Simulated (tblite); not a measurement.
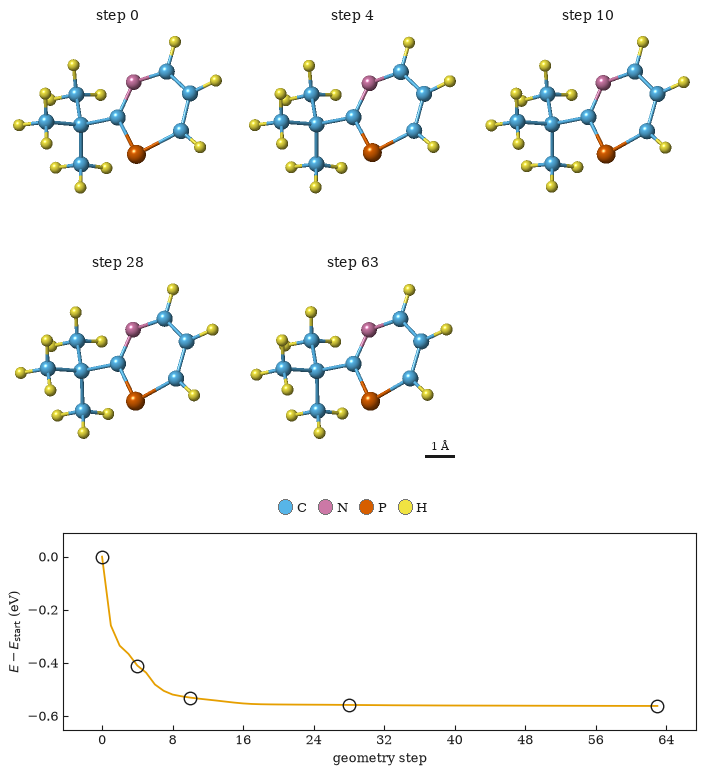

Frames of a relaxation of C8H12NP, marked on the history of the run. Style: ball-and-stick. Shown at a tilt.

Computed with tblite, GFN2-xTB geometry optimisation, gas phase. 

### Describe the path.

The atom that moves furthest after the best rigid fit is an H atom (0.27 Å). By element the largest moves are H 0.27 Å, C 0.21 Å, P 0.19 Å, N 0.09 Å. Near-neighbour distances that change, for instance: C–P 1.836 → 1.733 Å, C–P 1.867 → 1.767 Å, C–N 1.361 → 1.309 Å, C–H 1.108 → 1.088 Å. Among the angles between lasting bonds that change: N–C–P 121.4° → 126.0°, N–C–C 128.7° → 125.4°, C–C–P 120.7° → 117.4°. After 63 geometry steps the energy has fallen by 0.562 eV. From step 0 to 4: the P atom moves most (0.09 Å), energy −0.410 eV. From step 4 to 10: an H atom moves most (0.11 Å), energy −0.121 eV. From step 10 to 28: an H atom moves most (0.09 Å), energy −0.028 eV. From step 28 to 63: an H atom moves most (0.09 Å), energy −0.004 eV.

Run time: the GFN2-xTB geometry optimisation behind this (22 atoms in its input) took 0.96 s of wall time on one thread of Arm Neoverse N1, with a peak memory of 0.18 GiB. The host was shared with other jobs.
